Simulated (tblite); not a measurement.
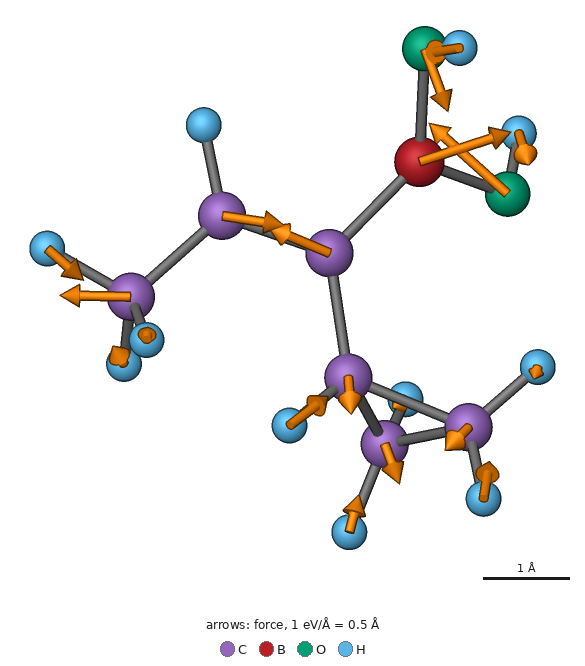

Starting geometry of C$_{6}$H$_{11}$BO$_{2}$ with the computed forces as orange arrows. Style: ball-and-stick. Shown at a tilt.

All numbers below come from GFN2-xTB geometry optimisation, gas phase in tblite 0.8.0. 

Question: Is this structure relaxed? If not, where do the atoms go?

Answer: It isn't relaxed: the largest force vector, on an O atom, is 2.49 eV/Å. The final displacements follow the starting forces only in part (cosine between the two patterns 0.32). The energy falls by 1.200 eV in 94 geometry steps. The largest move after the best rigid fit is that of an H atom, 0.86 Å. By element the largest moves are H 0.86 Å, O 0.32 Å, C 0.24 Å, B 0.18 Å. Near-neighbour distances that change, for instance: B–O 1.449 → 1.351 Å, C–H 1.134 → 1.083 Å, B–C 1.547 → 1.587 Å, C–H 1.110 → 1.080 Å. Among the angles between lasting bonds that change: C–C–C 121.4° → 126.8°, B–C–C 125.8° → 120.8°, C–C–H 112.9° → 117.8°. Among other motions, torsion angles change about B–O by about 80°, B–O by about 45°. Cost: 1.1 s on 1 thread of Arm Neoverse N1, with other jobs on the host.
